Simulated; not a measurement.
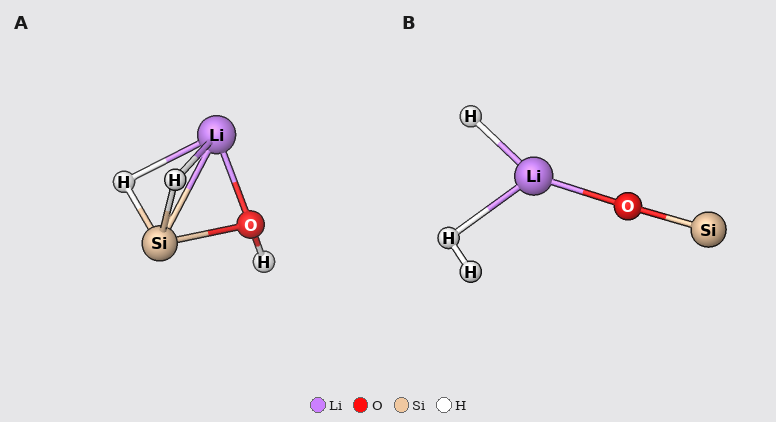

2 stationary structures of one formula. Geometries: PBE-D4/def2-SVP. Electronic energies: PBE-D4/def2-SVP, without zero-point energy. No frequency run is at hand to confirm each as a minimum.

Rank them by energy, lowest first.

A is lowest (C1); B lies 1.850 eV above it.

Time and hardware: of two timed runs behind this (inputs of 6 atoms), the shorter took 8 s of wall time and the longer 11 s, on 2 threads of AMD EPYC 9B45. The hosts were shared, so the times are rough. The program was a development build.
